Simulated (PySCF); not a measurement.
```tsv
atom	x (Å)	y (Å)	z (Å)
C	-0.4282	-0.1950	0.2348
C	0.7399	0.3895	-0.0046
C	2.0430	-0.2070	0.3286
C	3.2016	-0.0469	-0.5924
N	3.1241	0.7150	0.6273
C	-1.7308	0.3925	-0.1024
C	-2.8677	-0.5058	-0.5183
C	-2.9061	0.1648	0.8144
H	-0.4595	-1.1698	0.7057
H	0.7882	1.3640	-0.4681
H	1.9855	-1.1387	0.8893
H	3.9131	-0.8605	-0.6818
H	3.0694	0.5348	-1.4946
H	3.7485	0.3991	1.3623
H	-1.6693	1.3599	-0.5854
H	-2.6837	-1.5691	-0.5488
H	-3.5330	-0.1571	-1.2930
H	-2.7476	-0.4404	1.6940
H	-3.5972	0.9798	0.9654
```

Geometry: GFN2-xTB.

All numbers below come from PySCF 2.14.0, PBE0/pcSseg-1, SCF density, gas phase, non-relativistic.

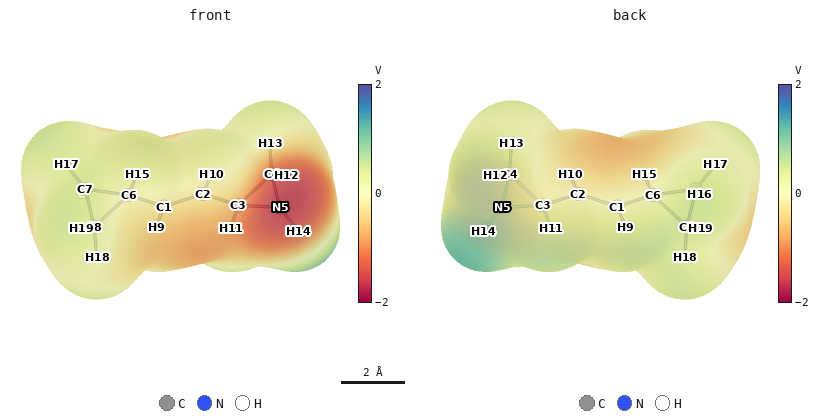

C7H11N (SMILES C(=C\[C@H]1CN1)/C1CC1). The molecular electrostatic potential painted on the density surface at 0.001 e/bohr³, seen from the front and from behind; the colour scale runs from red (negative) to blue (positive).

Which sites attract a positive test charge, and which a negative one?

Answer. A positive charge is drawn to the negative regions and a negative charge to the positive ones. The most negative region (about −1.7 V, or −39 kcal/mol for a unit charge) lies over N5, the most positive (about +1.2 V, or +28 kcal/mol for a unit charge) over H14. N5 is a likely acceptor of a hydrogen bond.

What dipole moment does the calculation give?

Answer. Its dipole moment is 1.51 D.

Time and hardware: the PBE0/pcSseg-1 NMR shielding run behind this (19 atoms in its input) took 34 s on one thread of Arm Neoverse V1, with a peak memory of 0.84 GiB. The host was shared with other jobs, which can slow a run.
